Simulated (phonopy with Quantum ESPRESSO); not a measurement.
# CaI₂: zone-centre modes as displacements

A single layer of CaI₂ with a hexagonal cell, 3.5 Å from its lowest to its highest nuclei, with a = 4.344 Å in the plane. Drawn is one of the zone-centre modes. The arrows give direction and relative size of each atom's displacement. Modes computed with LDA in Quantum ESPRESSO and phonopy by finite displacements in a 1 × 1 × 1 supercell.

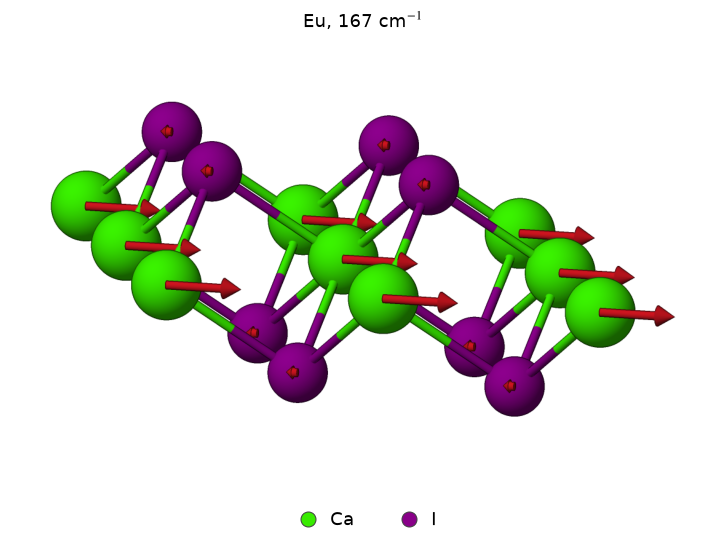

The Eu mode at 167 cm⁻¹ is twofold, so the motion can also point elsewhere; in it Ca has 86 % of the kinetic energy.

Cost of the run (Quantum ESPRESSO, forces on displaced supercells, LDA, CaI2, 3 atoms, k-mesh 6×6×1, supercell 1×1×1): 2.4 min of wall time on 2 threads of Arm Neoverse V1, shared host.

[This study's Quantum ESPRESSO runs used version 7.5.]
